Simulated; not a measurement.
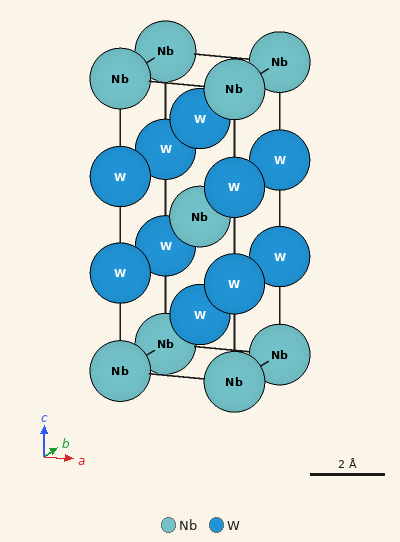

The input geometry (spheres-only view of the cell 2 times as large as that of the calculation, set on its symmetry axes, seen slightly off an axis).

## Run report: NbW2, single-point calculation

The run: single-point calculation of NbW2 (3 atoms in the cell). Method and program: DFT PBE, scalar-relativistic, plane waves, PAW, no spin polarisation.

The structure was built on a prototype by a generator; it need not be a known phase. It belongs to a series of runs on one base structure; here: MoSi2 (C11b) type (I4/mmm, No. 139). Figures and captions count atoms from 1; the log counts them from 0 in places.

### Input
```yaml
crystal:
  lattice:
    - [-1.6759547065, 1.6759547065, 4.1113263894]
    - [1.6759547065, -1.6759547065, 4.1113263894]
    - [1.6759547065, 1.6759547065, -4.1113263894]
  atoms:
    - { symbol: Nb, position: [0.0, 0.0, 0.0] }
    - { symbol: W, position: [0.665, 0.665, 0.0] }
    - { symbol: W, position: [0.335, 0.335, 0.0] }
basis:
  ecutwfc: 420
kpoints:
  mp_grid: { grid: [8, 8, 8] }
hamiltonian:
  xc: pbe
scf:
  occupations: { method: gaussian, width: 0.1 }
  lower_state_search: "off"
output:
  forces: true
  stress: true
  eigenvalues: true
```

Run on 1 thread of Intel Xeon (Granite Rapids), 192 GiB of memory available, shared host.

Launch command:
```bash
dft run input.yaml --threads 1 --pin off --max-ram 2560MiB --backend cpu --events-out ev --progress --plain --runs-dir out
```

### The program's output
```
basis.fft_grid_basis auto: the FFT boxes are laid along the combinations [[1, 0, 1], [0, 1, 1], [0, 0, 1]] of the cell's own vectors, 3.352, 3.352 and 4.746 Å long. The dense box has 24×24×32 points. Along the cell's own vectors, as sized, it would have 32×32×32, 1.78 times as many. Of the 16 symmetry operations that the crystal satisfies within crystal.symmetry.tolerance (time reversal apart; of a slab, those that keep its plane) the dense box along the cell's own vectors carries 16, and the one as laid loses 12 of those. basis.fft_grid_basis: typed keeps the cell's own vectors: state it where this run's energies or levels are differenced outside the engine with another run's, or held beside a run that keeps those vectors.
Engine: dft, x86_64-unknown-linux-gnu
Pseudopotentials: kind: paw
Pseudopotential: Nb, paw, valence charge 13, recommended cutoff 420 eV (normal), Nb.paw
Pseudopotential: W, paw, valence charge 14, recommended cutoff 420 eV (normal), W.paw
Functional definition: PBE
  parameter kappa = 0.804
  parameter beta = 0.06672455060314922
  exchange = pbe_x(kappa = kappa, mu = beta*pi^2/3)
  correlation = pbe_c(beta = beta)
Crystal: 3 atoms, lattice volume = 46.192 Å³
Basis set: ecut = 420 eV, 897 PW (Γ), FFT grids on a1+a3, a2+a3, a3, exchange–correlation on 48×48×64 points (8 copies of the dense FFT grid, shifted against one another)
Bands: 25, of which v1, the nominal top of the filled ones, is band 21 counted from 1 (20 counted from 0)
Symmetry: 16 space group operations
Space group: I4/mmm (ITA 139), of the structure as read, at distance tolerance 3.6e-5 Å
k-points: 59 of 512
Non-local potential: Nb, projectors of the file, l = 0: 3, l = 1: 2, l = 2: 2, l = 3: 1
Non-local potential: W, projectors of the file, l = 0: 3, l = 1: 2, l = 2: 2, l = 3: 1
PAW form: soft (Blöchl's): semilocal exchange-correlation on the pseudo side does not see the compensation charge
PAW one-centre angular grid: Nb, 590 points (default); XC on 64 Gauss nodes
PAW one-centre angular grid: W, 590 points (default); XC on 64 Gauss nodes
Initial density: superposition of atomic densities (neutral atoms: chi_scale 0, normalization atom), corrected by the library's trained network
Initial wavefunctions: pseudopotential atomic-orbital guess
Functional: x = pbe(κ = 0.804, μ = 0.2195149727645171), c = pbe(β = 0.06672455060314922)
SCF iter   1: F=—  HF=-25320.619365 eV  |F-HF|=—  |Δ(HF+E_count)|=         —  Δρ=4.11e-3  dr2=3.08e-3  ethr=1.77e-3  ⟨swp⟩=5.0  Hψ=6251  notcnv=0
preconditioner: auto → Kerker (q_TF=auto, 2.675 Å⁻¹)  [metal: Δε(μ)=0.022 eV  Ē_g=4.832 eV  σ=0.100 eV  W_gap=0.12  n_scr=14 (ndim 8)  ℏωp=22.5 eV  f_vac=0.000  D(μ)=1.37/eV (n_scr^D=10)]
SCF iter   2: F=—  HF=-25320.619496 eV  |F-HF|=—  |Δ(HF+E_count)|=   1.30e-4  Δρ=2.46e-3  dr2=1.18e-3  ethr=7.50e-6  ⟨swp⟩=1.2  Hψ=1957  notcnv=0
SCF iter   3: F=—  HF=-25320.619702 eV  |F-HF|=—  |Δ(HF+E_count)|=   2.06e-4  Δρ=2.22e-4  dr2=1.69e-5  ethr=2.87e-6  ⟨swp⟩=2.5  Hψ=2324  notcnv=0
SCF iter   4: F=—  HF=-25320.619699 eV  |F-HF|=—  |Δ(HF+E_count)|=   3.05e-6  Δρ=4.36e-5  dr2=7.84e-7  ethr=4.12e-8  ⟨swp⟩=2.2  Hψ=2139  notcnv=0
iter 5 did not close the SCF: its close was put off for the readings that it lacked (scf_convergence_deferred on its scf_iter line)
SCF iter   5: F=-25320.619699 eV  HF=-25320.619699 eV  |F-HF|=6.31e-9  |Δ(HF+E_count)|=   1.46e-7  Δρ=9.41e-6  dr2=3.00e-8  ethr=1.91e-9  ⟨swp⟩=2.0  Hψ=1941  notcnv=0
SCF iter   6: F=-25320.619699 eV  HF=-25320.619699 eV  |F-HF|=7.28e-11  |Δ(HF+E_count)|=  6.80e-10  Δρ=1.26e-6  dr2=4.59e-10  ethr=7.31e-11  ⟨swp⟩=3.1  Hψ=5047  notcnv=0
SCF 1 converged in 6 iterations: F = -25320.619699 eV  dr2 = 4.59e-10
  greatest PAW one-centre occupation: 1.000 electrons in one spin orbital (limit 2), on the W atom at site 2 (counted from 0), in its partial waves of l = 0
```

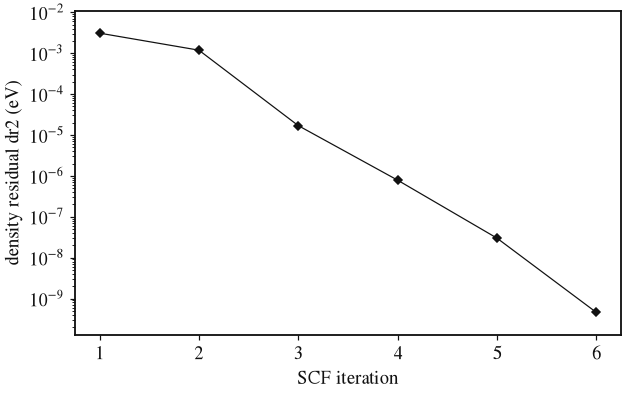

Convergence of the self-consistent field: density residual dr2 against the SCF iteration. The residual falls at every step.

```
SCF converged after 6 iterations
Free energy (F): -25320.619699 eV
Harris-Foulkes:  -25320.619699 eV  (|F-HF|=7.28e-11)
Internal energy: -25320.612836 eV  (E = F + TS)
E sigma→0 (E₀):  -25320.616268 eV
Entropy (-TS):   -0.006863 eV (-2.288 meV/atom)
Fermi energy:    22.640939 eV
--- Per-component energies (eV) ---
  E_band       = -164.160938
  E_kinetic    = 1308.162458
  E_local      = -1778.908220  (includes V_loc(G=0)·N_el)
  E_nonlocal   = 123.014146
  E_hartree    = 619.414519
  E_xc         = -713.703155
  E_vxc        = -696.324702  (∫ρ·V_xc dr)
  E_paw        = -20199.526251  (= ΣΔE_a)
  E_vpaw       = -358.933573  (= ΣTr[D̂ρ^β])
  E_aug_tail   = -0.000115  (compensation charges beyond the density's cutoff)
  E_ewald      = -4679.066218
  E_smearing   = -0.006863  (= −TS)
  E_closure    = 0.000000  (closes the sum)
  Σ components = -25320.619699   (vs F -25320.619699, Δ=0.00e0)
--- Forces (eV/Å), atoms counted from 1 ---
  atom   1  Nb     0.00000000    -0.00000000     0.00000000
  atom   2  W      0.00000000     0.00000000     0.68056930
  atom   3  W     -0.00000000    -0.00000000    -0.68056930
  max |Σ_I F_I| component: 5.20e-18 eV/Å
--- Stress (GPa, compression-positive) ---
       14.848742       0.000000      -0.000000
        0.000000      14.848742       0.000000
        0.000000       0.000000      61.774382
  P = ⅓ Tr σ = 30.4906 GPa (304.906 kbar)
--- Band table (eV; the first three rows and the last of 59) ---
  k-point 0: bands = ["-51.0056", "-50.8565", "-31.6938", "-15.6395", "-15.4614", "-15.4614", "-15.0181", "-15.0181", "-14.8895", "-7.8892", "-7.7649", "-7.7649", "14.0197", "18.4893", "18.7904", "20.0621", "20.0853", "20.2509", "22.6192", "22.6192", "22.6496", "22.6496", "23.0660", "23.5310", "23.5310"]
  k-point 1: bands = ["-50.9960", "-50.8638", "-31.6900", "-15.6635", "-15.4925", "-15.4429", "-15.0683", "-15.0242", "-14.8526", "-7.8788", "-7.8108", "-7.7935", "14.6623", "18.6842", "19.0059", "19.7411", "19.7619", "20.4271", "21.7352", "21.7743", "22.7198", "22.8434", "23.0569", "23.4859", "24.0200"]
  k-point 2: bands = ["-50.9728", "-50.8812", "-31.6797", "-15.6903", "-15.5667", "-15.3512", "-15.2400", "-15.0396", "-14.8082", "-7.8831", "-7.8682", "-7.8603", "16.0454", "18.8516", "18.9176", "19.2348", "19.5960", "20.7599", "21.5354", "21.5544", "22.5062", "22.5733", "24.1470", "24.2440", "25.6971"]
  k-point 58: bands = ["-50.9711", "-50.8914", "-31.6999", "-15.5356", "-15.5356", "-15.3304", "-15.1502", "-14.9427", "-14.9427", "-7.9669", "-7.7502", "-7.7502", "16.5519", "16.7826", "17.2541", "17.6819", "21.1838", "21.1838", "21.7461", "21.7708", "21.7708", "22.1098", "23.1635", "23.8337", "26.9695"]
```

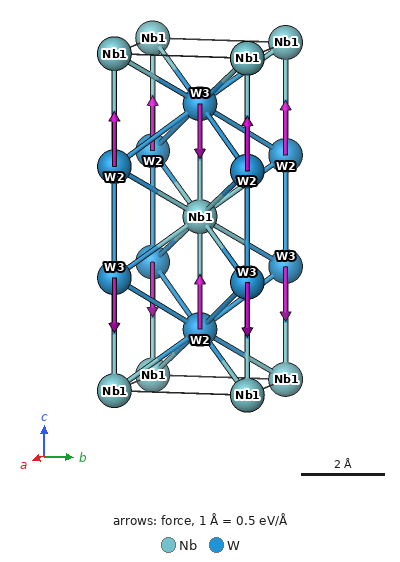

Forces on the atoms as pink arrows (ball-and-stick view of the cell 2 times as large as that of the calculation, set on its symmetry axes, seen slightly off an axis; atoms are numbered from 1 in the order of the input). The largest act on W2, W3 (0.68 eV/Å). The geometry is not a stationary point of this energy.

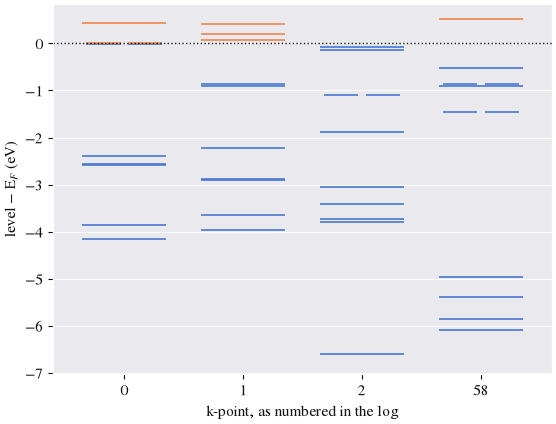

Kohn–Sham levels near the Fermi level (dotted) at the few k-points that the log prints; levels within 0.02 eV of each other stand side by side. The system is metallic on the full mesh.

### Results in brief

- outcome: converged
- space group (tolerance 0.01 Å): I4/mmm (139)
- electrons treated: 41
- free energy: −25320.6197 eV
- Fermi energy: 22.641 eV
- gap on the k-point mesh: none (metallic)
- pressure: 30.49 GPa
- largest force (length of the vector): 0.681 eV/Å
- wall time: 1.7 s
- peak memory: 0.4 GiB

### Remarks

Spin–orbit coupling is left out, which matters for W.
